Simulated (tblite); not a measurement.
# C$_{5}$H$_{10}$BCl$_{2}$NSi$_{2}$: geometry relaxation

The run: geometry relaxation of C$_{5}$H$_{10}$BCl$_{2}$NSi$_{2}$, SMILES [SiH3][SiH2][B-](Cl)(Cl)[n+]1ccccc1. Method and program: GFN2-xTB geometry optimisation, gas phase (tblite 0.8.0).

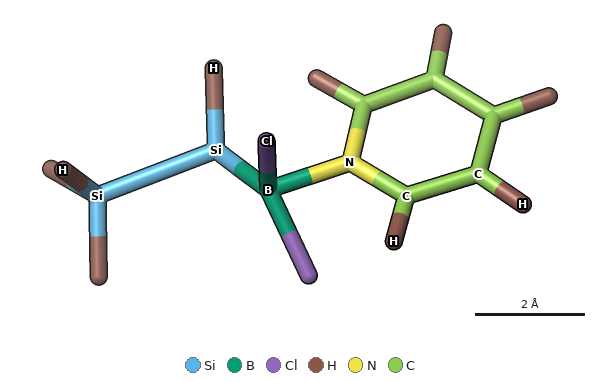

Fig. 1: The input geometry (stick view, seen at a tilt).

## Input file
```
{"job": {"kind": "relax", "xc": "GFN2-xTB", "basis": "xTB"}, "charge": 0, "multiplicity": 1}
Si    -1.635800    -0.236500     0.106700
Si     0.359800     0.881200    -0.387100
B      1.834900    -0.438700     0.152500
Cl     2.370700    -1.626100    -1.009400
Cl     2.460200    -0.466400     1.788000
H     -2.830600     0.644900    -0.214400
H     -1.738100    -1.474100    -0.714200
H     -1.678100    -0.584600     1.566200
H      0.434800     1.189200    -1.823700
H      0.447400     2.124800     0.448700
N      3.146300     0.349900    -0.356000
C      4.271100    -0.311500    -0.613000
C      5.441300     0.320000    -1.026000
C      5.453500     1.699100    -1.213600
C      4.264100     2.415100    -0.930400
C      3.149100     1.677500    -0.485500
H      4.251700    -1.385600    -0.472200
H      6.344300    -0.285700    -1.247700
H      6.341200     2.234100    -1.531000
H      4.224900     3.486000    -1.033700
H      2.208400     2.206200    -0.277800
```

The first line tells a small driver script what to run in tblite; the rest is the geometry in Å.

Run on 1 CPU thread, shared host.

Launched with:
```bash
OMP_NUM_THREADS=1 python <driver script> task.json out
```

## The program's output
```
step      E/eV     max force
  0    -883.69838    6.759
  1    -884.71513    4.096
  2    -885.51810    1.663
  3    -885.71039    1.087
  4    -885.80801    0.951
  5    -885.88908    0.899
  6    -886.00046    0.911
  7    -886.05194    0.567
  8    -886.07951    0.414
  9    -886.09817    0.388
 10    -886.11333    0.360
 11    -886.12910    0.309
 12    -886.14180    0.245
 13    -886.14896    0.164
 14    -886.15342    0.149
 15    -886.15763    0.189
 16    -886.16236    0.181
 17    -886.16687    0.145
 18    -886.17109    0.159
 19    -886.17574    0.164
 20    -886.18056    0.186
 21    -886.18440    0.131
 22    -886.18689    0.104
 23    -886.18864    0.088
 24    -886.19039    0.119
 25    -886.19235    0.115
 26    -886.19423    0.097
 27    -886.19574    0.102
 28    -886.19699    0.112
 29    -886.19813    0.093
 30    -886.19919    0.102
 31    -886.20014    0.087
 32    -886.20097    0.068
 33    -886.20177    0.082
 34    -886.20258    0.080
 35    -886.20339    0.100
 36    -886.20405    0.070
 37    -886.20453    0.048
 38    -886.20497    0.050
 39    -886.20552    0.094
 40    -886.20627    0.119
 41    -886.20719    0.102
 42    -886.20815    0.090
 43    -886.20902    0.081
 44    -886.20984    0.075
 45    -886.21064    0.080
 46    -886.21146    0.067
 47    -886.21233    0.062
 48    -886.21329    0.073
 49    -886.21437    0.096
 50    -886.21553    0.082
 51    -886.21655    0.079
 52    -886.21735    0.072
 53    -886.21809    0.069
 54    -886.21881    0.061
 55    -886.21939    0.053
 56    -886.21978    0.040
 57    -886.22008    0.036
 58    -886.22039    0.041
 59    -886.22075    0.050
 60    -886.22110    0.048
 61    -886.22135    0.038
 62    -886.22155    0.039
 63    -886.22180    0.045
 64    -886.22218    0.069
 65    -886.22270    0.071
 66    -886.22321    0.055
 67    -886.22358    0.035
 68    -886.22389    0.058
 69    -886.22428    0.079
 70    -886.22484    0.077
 71    -886.22558    0.081
 72    -886.22638    0.065
 73    -886.22715    0.066
 74    -886.22791    0.082
 75    -886.22872    0.075
 76    -886.22975    0.090
 77    -886.23122    0.102
 78    -886.23290    0.154
 79    -886.23569    0.169
 80    -886.23921    0.147
 81    -886.24299    0.140
 82    -886.24540    0.149
 83    -886.24926    0.301
 84    -886.25317    0.260
 85    -886.25832    0.102
 86    -886.26200    0.137
 87    -886.26501    0.150
 88    -886.26887    0.173
 89    -886.27352    0.201
 90    -886.27918    0.199
 91    -886.28452    0.235
 92    -886.28686    0.357
 93    -886.29590    0.153
 94    -886.30000    0.141
 95    -886.30433    0.130
 96    -886.30902    0.142
 97    -886.31388    0.156
 98    -886.32239    0.166
 99    -886.32895    0.198
100    -886.33440    0.239
101    -886.33969    0.230
102    -886.34557    0.185
103    -886.35185    0.176
104    -886.35651    0.173
105    -886.36355    0.237
106    -886.37160    0.243
107    -886.37801    0.189
108    -886.38281    0.149
109    -886.38528    0.105
110    -886.38759    0.088
111    -886.38953    0.124
112    -886.39270    0.189
113    -886.39673    0.217
114    -886.39987    0.191
115    -886.40256    0.111
116    -886.40406    0.072
117    -886.40501    0.071
118    -886.40579    0.081
119    -886.40679    0.063
120    -886.40761    0.062
121    -886.40841    0.066
122    -886.40913    0.059
123    -886.40982    0.053
124    -886.41037    0.045
125    -886.41082    0.042
126    -886.41125    0.041
127    -886.41170    0.044
128    -886.41210    0.043
129    -886.41243    0.044
130    -886.41273    0.053
131    -886.41308    0.050
132    -886.41350    0.065
133    -886.41392    0.058
134    -886.41423    0.041
135    -886.41445    0.034
136    -886.41469    0.034
137    -886.41495    0.037
138    -886.41520    0.041
139    -886.41544    0.040
140    -886.41567    0.030
141    -886.41587    0.032
142    -886.41607    0.030
143    -886.41628    0.034
144    -886.41658    0.040
145    -886.41698    0.043
146    -886.41742    0.046
147    -886.41779    0.042
148    -886.41805    0.033
149    -886.41825    0.031
150    -886.41845    0.031
151    -886.41868    0.029
152    -886.41893    0.033
153    -886.41919    0.034
154    -886.41944    0.030
155    -886.41963    0.028
156    -886.41975    0.024
157    -886.41983    0.017
158    -886.41988    0.014
159    -886.41993    0.018
160    -886.41999    0.020
161    -886.42004    0.018
162    -886.42008    0.016
163    -886.42010    0.012
164    -886.42013    0.012
165    -886.42017    0.019
166    -886.42021    0.020
167    -886.42024    0.014
168    -886.42026    0.008
```

## Trajectory as extended XYZ (Å, eV, eV/Å), 5 of the 169 frames kept, from step=0 to step=168
```
21
Properties=species:S:1:pos:R:3:forces:R:3 step=0 energy=-883.69838
Si   -1.6358   -0.2365    0.1067   -0.3670   0.3920  -0.0300
Si    0.3598    0.8812   -0.3871   -1.0970  -1.3890   0.8330
B     1.8349   -0.4387    0.1525    0.8550   2.3080  -1.5070
Cl    2.3707   -1.6261   -1.0094   -4.1310  -5.0020  -1.8980
Cl    2.4602   -0.4664    1.7880   -0.4080  -0.9560   2.4910
H    -2.8306    0.6449   -0.2144    0.5710  -0.5700   0.2280
H    -1.7381   -1.4741   -0.7142   -0.0700   0.3440   0.3360
H    -1.6781   -0.5846    1.5662   -0.0970   0.0750  -0.6370
H     0.4348    1.1892   -1.8237    0.1460   0.2120   0.0970
H     0.4474    2.1248    0.4487   -0.2200  -0.2190  -0.3050
N     3.1463    0.3499   -0.3560    1.3590   3.5980  -0.3420
C     4.2711   -0.3115   -0.6130    2.0820   0.8790   0.3450
C     5.4413    0.3200   -1.0260    0.2640  -0.1840  -0.1820
C     5.4535    1.6991   -1.2136   -1.0430   0.5780   0.3180
C     4.2641    2.4151   -0.9304    0.4800  -1.4820   0.1670
C     3.1491    1.6775   -0.4855    0.8030   0.9200  -0.4140
H     4.2517   -1.3856   -0.4722    0.9500   0.5370   0.3370
H     6.3443   -0.2857   -1.2477   -0.7970   0.4850   0.2880
H     6.3412    2.2341   -1.5310   -0.1490  -0.1790  -0.0210
H     4.2249    3.4860   -1.0337   -0.0980  -0.0660  -0.0140
H     2.2084    2.2062   -0.2778    0.9660  -0.2810  -0.0890
21
Properties=species:S:1:pos:R:3:forces:R:3 step=42 energy=-886.20815
Si   -1.7395   -0.3612    0.1263   -0.0010  -0.0230   0.0160
Si    0.2386    0.7473   -0.3159   -0.0210   0.0360  -0.0100
B     1.9431   -0.2305    0.0214   -0.0380   0.0170   0.0180
Cl    1.9182   -1.8937   -0.8133   -0.0250  -0.0130   0.0070
Cl    2.2532   -0.4515    1.8568   -0.0010   0.0300  -0.0270
H    -2.8817    0.5033   -0.1899    0.0020  -0.0190  -0.0040
H    -1.9187   -1.5877   -0.6553    0.0140   0.0190   0.0060
H    -1.8872   -0.7315    1.5359    0.0090  -0.0070  -0.0020
H     0.2101    1.2399   -1.7152    0.0300   0.0090   0.0250
H     0.2240    2.0249    0.4413   -0.0060  -0.0090  -0.0280
N     3.2644    0.4856   -0.4513    0.0440   0.0280   0.0030
C     4.3660   -0.2286   -0.6883    0.0170  -0.0430   0.0280
C     5.5577    0.3505   -1.0721   -0.0080  -0.0160   0.0100
C     5.6240    1.7285   -1.2111   -0.0050  -0.0240  -0.0320
C     4.4843    2.4683   -0.9281    0.0260   0.0000   0.0090
C     3.3283    1.8142   -0.5533    0.0120   0.0370   0.0150
H     4.2680   -1.2939   -0.5541    0.0240  -0.0770  -0.0410
H     6.4175   -0.2767   -1.2474   -0.0110   0.0290  -0.0230
H     6.5340    2.2090   -1.5352    0.0020   0.0140   0.0430
H     4.4904    3.5443   -0.9963   -0.0190  -0.0070  -0.0150
H     2.4263    2.3583   -0.3286   -0.0470   0.0200  -0.0010
21
Properties=species:S:1:pos:R:3:forces:R:3 step=84 energy=-886.25317
Si   -1.5734   -0.5180    0.0225   -0.0330  -0.0250   0.0460
Si    0.2043    0.8611   -0.5560    0.1060  -0.1230   0.2030
B     1.8831   -0.0340    0.1302   -0.1650  -0.0420  -0.0200
Cl    1.7969   -1.8645   -0.1649    0.0450   0.0310   0.0510
Cl    1.8902    0.3221    1.9731    0.0230  -0.0410   0.0110
H    -2.8863    0.1140   -0.1559    0.0560   0.0240  -0.0270
H    -1.6209   -1.7903   -0.7075    0.0340   0.0910  -0.0380
H    -1.4659   -0.8691    1.4415   -0.0300   0.0150  -0.0090
H     0.2810    1.2786   -1.9635    0.0050  -0.0550  -0.1550
H     0.1260    2.1773    0.1134   -0.0760   0.0310  -0.0220
N     3.2182    0.5192   -0.3783    0.0230   0.0320  -0.0130
C     4.1940   -0.2516   -0.8888   -0.0750   0.0610   0.0650
C     5.3969    0.2693   -1.3163   -0.0580   0.0550  -0.0200
C     5.6076    1.6381   -1.2390   -0.0070  -0.0140   0.0580
C     4.5993    2.4299   -0.6915    0.0840  -0.0190  -0.1090
C     3.4281    1.8455   -0.2795    0.0660  -0.0430   0.0680
H     3.9939   -1.3128   -0.9159   -0.0340   0.0370  -0.0190
H     6.1620   -0.3964   -1.6884   -0.0770   0.0590  -0.0220
H     6.5330    2.0689   -1.5811    0.0440   0.0660   0.0160
H     4.7176    3.4964   -0.5878    0.0450  -0.0100  -0.0270
H     2.6356    2.4348    0.1603    0.0230  -0.1320  -0.0390
21
Properties=species:S:1:pos:R:3:forces:R:3 step=126 energy=-886.41125
Si   -1.5102   -0.5853   -0.1188    0.0060  -0.0200   0.0220
Si    0.4057    0.5831   -0.6941   -0.0120   0.0220   0.0170
B     1.9285    0.1167    0.5424   -0.0200  -0.0130  -0.0160
Cl    2.0006   -1.7383    0.6636    0.0250  -0.0240   0.0220
Cl    1.6703    0.8429    2.2229    0.0050   0.0090  -0.0240
H    -2.7216    0.2071   -0.3459    0.0090   0.0140  -0.0170
H    -1.6389   -1.8054   -0.9217   -0.0110   0.0210   0.0140
H    -1.5191   -0.9814    1.2898   -0.0110  -0.0020  -0.0100
H     0.8292    0.2722   -2.0787    0.0170   0.0030  -0.0030
H     0.2298    2.0478   -0.7616    0.0030  -0.0050   0.0050
N     3.2268    0.6324   -0.0638   -0.0250  -0.0010  -0.0070
C     3.8484   -0.0732   -1.0292    0.0350  -0.0170   0.0100
C     4.9426    0.4092   -1.7053   -0.0140   0.0170  -0.0320
C     5.4397    1.6706   -1.4004    0.0140   0.0020   0.0050
C     4.7969    2.3957   -0.4058    0.0030  -0.0110   0.0220
C     3.7091    1.8534    0.2382   -0.0220   0.0010  -0.0140
H     3.4407   -1.0514   -1.2307    0.0090   0.0020  -0.0070
H     5.4047   -0.2003   -2.4646    0.0060  -0.0110  -0.0020
H     6.2996    2.0701   -1.9132   -0.0010  -0.0040  -0.0010
H     5.1506    3.3728   -0.1187   -0.0280   0.0070   0.0030
H     3.1877    2.3801    1.0220    0.0130   0.0100   0.0120
21
Properties=species:S:1:pos:R:3:forces:R:3 step=168 energy=-886.42026
Si   -1.5513   -0.4797   -0.1150    0.0060  -0.0030   0.0010
Si    0.4688    0.5078   -0.6641   -0.0020  -0.0050  -0.0010
B     1.9848   -0.0204    0.5529    0.0010   0.0010  -0.0040
Cl    2.1125   -1.8672    0.6448   -0.0010  -0.0020  -0.0040
Cl    1.7178    0.6768    2.2464   -0.0010   0.0010   0.0000
H    -2.6606    0.4292   -0.4161   -0.0020   0.0030   0.0030
H    -1.7801   -1.6971   -0.8969    0.0000  -0.0020   0.0000
H    -1.6592   -0.8429    1.2974    0.0000   0.0060   0.0060
H     0.8681    0.1941   -2.0552    0.0020  -0.0020  -0.0030
H     0.3996    1.9838   -0.7096    0.0000   0.0000  -0.0020
N     3.2585    0.5567   -0.0540   -0.0040   0.0030   0.0000
C     3.9354   -0.1195   -1.0029    0.0040   0.0000  -0.0040
C     4.9816    0.4365   -1.6999    0.0000   0.0030  -0.0010
C     5.3753    1.7404   -1.4265    0.0060   0.0000   0.0030
C     4.6839    2.4306   -0.4387   -0.0030   0.0010  -0.0010
C     3.6470    1.8169    0.2229    0.0010  -0.0010   0.0000
H     3.6081   -1.1317   -1.1815   -0.0020  -0.0020   0.0000
H     5.4899   -0.1519   -2.4467   -0.0030  -0.0010   0.0020
H     6.1939    2.1984   -1.9575    0.0010   0.0000   0.0010
H     4.9532    3.4409   -0.1760   -0.0020  -0.0020   0.0050
H     3.0940    2.3172    1.0025   -0.0020   0.0030   0.0000
```

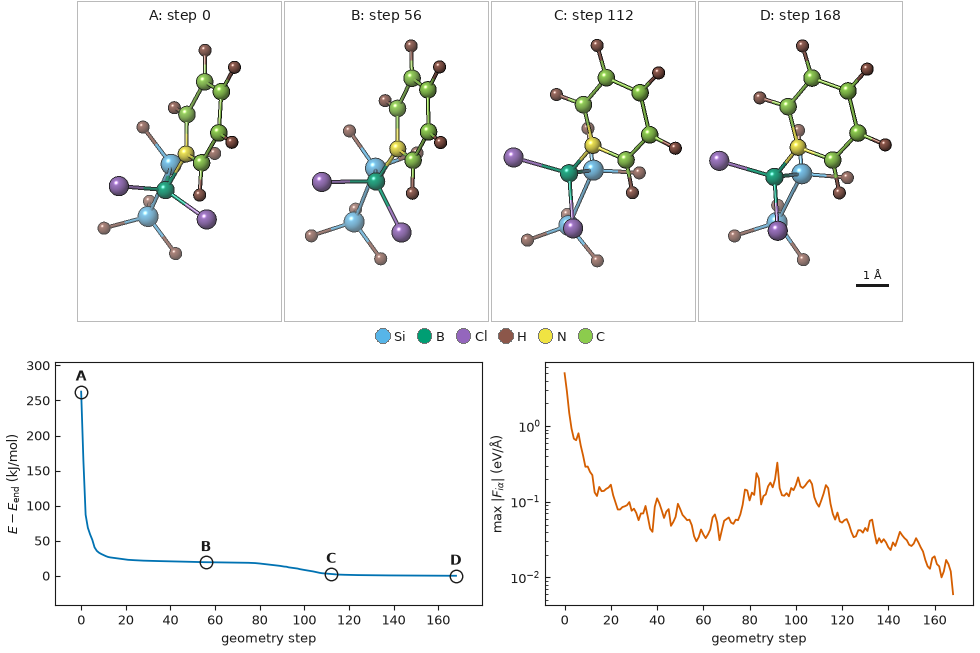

Fig. 2: Frames of the relaxation (ball-and-stick view, seen at an oblique angle) above the curves, on which the letters mark them (steps are counted from 0).

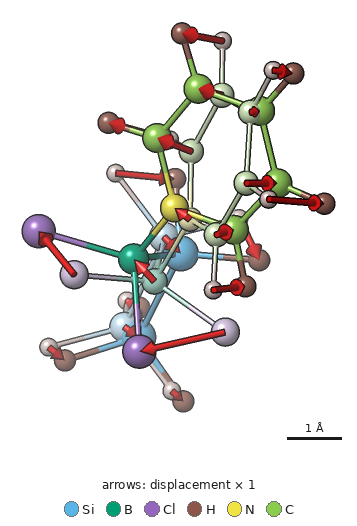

Fig. 3: Start (faint) and end (solid) with the displacements as red arrows, at true length (ball-and-stick view, seen at an oblique angle). The two geometries are laid on each other by the best rigid fit. Over 168 geometry steps the energy falls by 262.6 kJ/mol. Largest force component: 5 eV/Å at the start, 0.006 eV/Å at the end. The largest move after the best rigid fit is that of Cl4, 1.65 Å. Largest moves by element: Cl 1.65 Å, H 1.59 Å, C 0.89 Å, B 0.58 Å, Si 0.46 Å, N 0.37 Å. Distances before and after: B3–Cl4 1.746 → 1.853 Å, B3–N11 1.613 → 1.524 Å, Si1–H6 1.519 → 1.465 Å, Si1–H8 1.501 → 1.462 Å. Among the angles that change: Cl4–B3–N11 82.7° → 109.8°, Cl5–B3–N11 90.7° → 110.0°, Si2–B3–Cl5 120.8° → 110.2°. (Atoms are counted from 1 in the order of the input.)

## Results in brief

```csv
quantity,value
outcome,converged
total energy,−886.4203 eV
wall time,6.3 s
peak memory,0.43 GiB
```

Hardware used: one thread of Arm Neoverse V1. The machine was shared with other jobs.
